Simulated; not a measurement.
A series of calculations on AlH3O

## 1. Relaxation

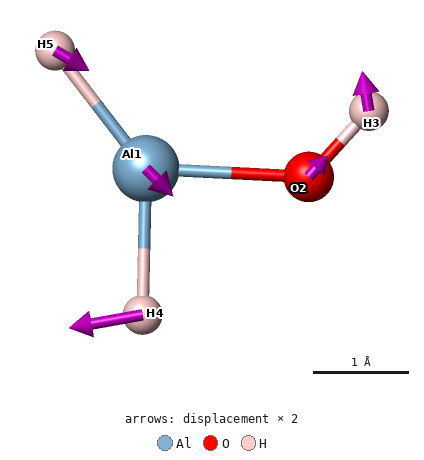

A relaxation of AlH3O. The starting structure is drawn; purple arrows show the displacements, 2 times their true length. The two geometries are superimposed by the best rigid fit.

The picture is a ball-and-stick view, seen face on.

The run was meant to prepare an end point of a later path (reaction) calculation, from a guessed geometry; whether the relaxed structure still is that end point isn't judged here.

Computed with an electronic-structure code, RHF/def2-TZVP. (no spin polarisation; force threshold 0.03 eV/Å; at most 50 steps)

Describe the change and its energy.

The energy falls by 0.531 eV in 6 geometry steps. The largest force component goes from 1.6 to 0.0028 eV/Å. H4 moves most after the best rigid fit: 0.40 Å. Largest moves by element: H 0.40 Å, Al 0.21 Å, O 0.15 Å. Near-neighbour distances that change, for instance: Al1–O2 1.717 → 1.678 Å, Al1–H4 1.539 → 1.569 Å, Al1–H5 1.569 → 1.577 Å. Among the angles between lasting bonds that change: O2–Al1–H4 88.4° → 117.1°, H4–Al1–H5 141.1° → 123.1°, O2–Al1–H5 130.5° → 119.8°.

Limits of the set-up: Hartree-Fock leaves out electron correlation.

## 2. Relaxation

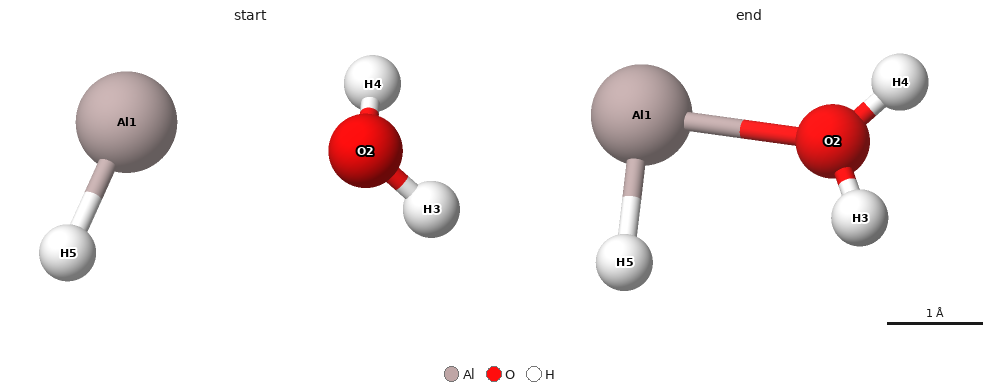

The structure of AlH$_{3}$O before (left) and after (right) a relaxation, at one scale.

A ball-and-stick model, seen from a free direction.

The run was meant to prepare an end point of a later path (reaction) calculation, from a guessed geometry; whether the relaxed structure still is that end point isn't judged here.

Theory: RHF/def2-TZVP.

The input:
```yaml
crystal:
  periodic: [false, false, false]
  atoms:
    - { symbol: Al, position_ang: [-0.258588, -0.279341, -1.13015] }
    - { symbol: O, position_ang: [1.157748, 0.24768, 1.429489] }
    - { symbol: H, position_ang: [1.090454, -0.262782, 2.219795] }
    - { symbol: H, position_ang: [1.714639, -0.247779, 0.812948] }
    - { symbol: H, position_ang: [-1.678152, 0.260822, -0.514682] }
basis:
  gaussian: { orbitals: def2-TZVP }
hamiltonian:
  xc: hf
relax:
  f_tol: 0.03
  max_steps: 50
```

Launched with:
```bash
dft run input.yaml --threads 1 --pin off --max-ram 2048MiB --backend cpu --events-out ev --progress --plain --runs-dir out
```

What changed between the two?

H3 moves most after the best rigid fit: 0.75 Å. By element the largest moves are H 0.75 Å, O 0.63 Å, Al 0.29 Å. Some distances before and after: Al1–O2 2.972 → 2.188 Å, O2–H4 0.967 → 0.944 Å, Al1–H5 1.639 → 1.654 Å. New bonds form, among them: Al1–O2 (2.97 → 2.19 Å). Among the angles between lasting bonds that change: H3–O2–H4 107.3° → 110.3°. The energy falls by 0.275 eV in 10 accepted moves (12 points after the start). The largest force component goes from 1 to 0.022 eV/Å. The line search rejected the trial steps at points 1, 6 of the run, counted from 0. Cost: 9.1 s on 1 thread of Arm Neoverse V1, with other jobs on the host, peak memory 0.12 GiB.

Limits of the set-up: the start holds two separate molecules, 2.8 Å apart at their closest, whose relative position is a soft coordinate and is computed without a dispersion correction; Hartree-Fock leaves out electron correlation.

## 3. Path

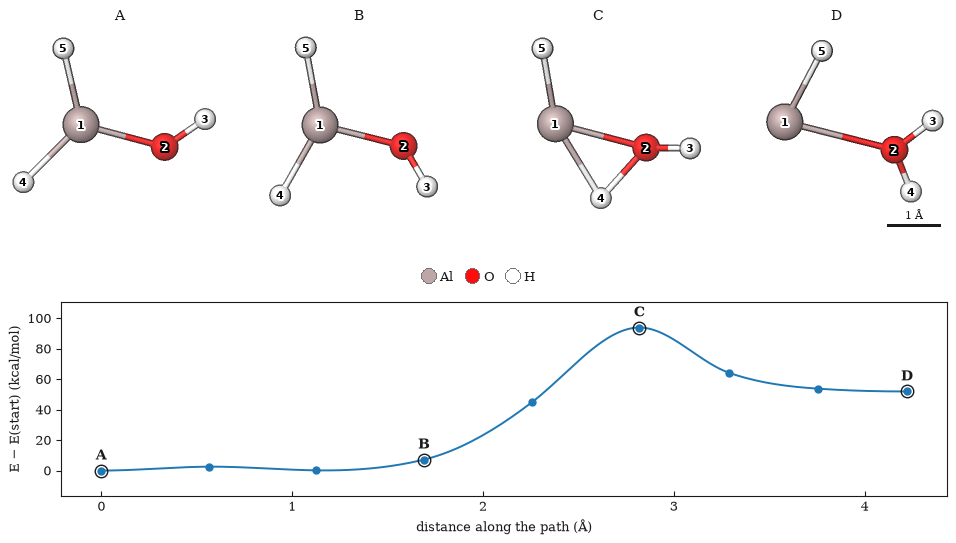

A search for the minimum-energy path of AlH3O by the nudged elastic band. Images are numbered from 0 (start) to 8 (end). Frames A to D are images 0, 3, 5, 8. Style: ball-and-stick. Shown from a free direction.

Theory: RHF/def2-TZVP.

Input file:
```yaml
crystal:
  periodic: [false, false, false]
  atoms:
    - { symbol: Al, position_ang: [0.481126, -0.00686, 0.064562] }
    - { symbol: O, position_ang: [0.704007, -0.151962, 1.720892] }
    - { symbol: H, position_ang: [0.049963, -0.239759, 2.386487] }
    - { symbol: H, position_ang: [1.769109, 0.127507, -0.822177] }
    - { symbol: H, position_ang: [-0.978105, -0.010325, -0.532363] }
basis:
  gaussian: { orbitals: def2-TZVP }
hamiltonian:
  xc: hf
neb:
  order_check: false
  images: 7
  f_tol: 0.05
  max_iterations: 60
  final_atoms:
    - { symbol: Al, position_ang: [-0.06173522, 0.0807748, -0.97079073] }
    - { symbol: O, position_ang: [0.993789, -0.05929635, 0.940491] }
    - { symbol: H, position_ang: [0.54883886, -0.17208608, 1.7660609] }
    - { symbol: H, position_ang: [1.92848632, -0.05039776, 1.07073715] }
    - { symbol: H, position_ang: [-1.38327897, -0.08039362, 0.01090268] }
  initial_path:
    images:
      - { positions_ang: [[0.481126, -0.00686, 0.064562], [0.704007, -0.151962, 1.720892], [0.049963, -0.239759, 2.386487], [1.769109, 0.127507, -0.822177], [-0.978105, -0.010325, -0.532363]] }
      - { positions_ang: [[0.36108251, -0.00535016, 0.04823037], [0.8455102, -0.11398976, 1.67043119], [0.12696333, -0.24770904, 2.25423322], [1.76345774, 0.09226874, -0.56072875], [-1.07091378, -0.00661878, -0.59476503]] }
      - { positions_ang: [[0.24103902, -0.00384033, 0.03189874], [0.98701339, -0.07601752, 1.61997038], [0.20396367, -0.25565907, 2.12197943], [1.75780648, 0.05703048, -0.29928049], [-1.16372256, -0.00291256, -0.65716706]] }
      - { positions_ang: [[0.12099554, -0.00233049, 0.01556711], [1.12851659, -0.03804527, 1.56950956], [0.280964, -0.26360911, 1.98972565], [1.75215522, 0.02179222, -0.03783224], [-1.25653134, 0.00079366, -0.71956909]] }
      - { positions_ang: [[0.00095205, -0.00082066, -0.00076452], [1.27001978, -7.303e-05, 1.51904875], [0.35796434, -0.27155915, 1.85747187], [1.74650395, -0.01344604, 0.22361602], [-1.34934012, 0.00449988, -0.78197112]] }
      - { positions_ang: [[-0.01471977, 0.01957821, -0.24327107], [1.20096209, -0.01487886, 1.37440931], [0.40568297, -0.24669088, 1.83461913], [1.79199954, -0.02268397, 0.4353963], [-1.35782483, -0.01672349, -0.58375267]] }
      - { positions_ang: [[-0.03039158, 0.03997707, -0.48577763], [1.13190439, -0.02968469, 1.22976988], [0.4534016, -0.22182261, 1.81176639], [1.83749514, -0.0319219, 0.64717658], [-1.36630954, -0.03794687, -0.38553422]] }
      - { positions_ang: [[-0.0460634, 0.06037594, -0.72828418], [1.0628467, -0.04449052, 1.08513044], [0.50112023, -0.19695434, 1.78891365], [1.88299073, -0.04115983, 0.85895687], [-1.37479425, -0.05917024, -0.18731577]] }
      - { positions_ang: [[-0.06173522, 0.0807748, -0.97079073], [0.993789, -0.05929635, 0.940491], [0.54883886, -0.17208608, 1.7660609], [1.92848632, -0.05039776, 1.07073715], [-1.38327897, -0.08039362, 0.01090268]] }
```

Run as
```bash
dft run input.yaml --threads 1 --pin off --max-ram 2048MiB --backend cpu --events-out ev --progress --plain --runs-dir out
```

Read off the barrier and say what moves.

Answer. The energy climbs by 93.9 kcal/mol to image 5 and then falls by 42.0 kcal/mol, so the end point sits at +51.9 kcal/mol. The path has more than one stage, and so few images may leave a stage unresolved. Breaking: Al1–H4 (1.57 → 1.71 at the top → 2.85 Å). Forming: O2–H4 (2.77 → 1.29 at the top → 0.94 Å). The band converged in 14 iterations. The largest component of the band force went from 7.7 to 0.019 eV/Å. The climbing image converged on the top of the path. Its vibrational analysis gives one imaginary mode (2046i cm⁻¹), as a transition state must have.

Limits of the set-up: Hartree-Fock leaves out electron correlation.

Cost: 59 s on 1 thread of Arm Neoverse V1, on a shared host, peak memory 0.12 GiB.
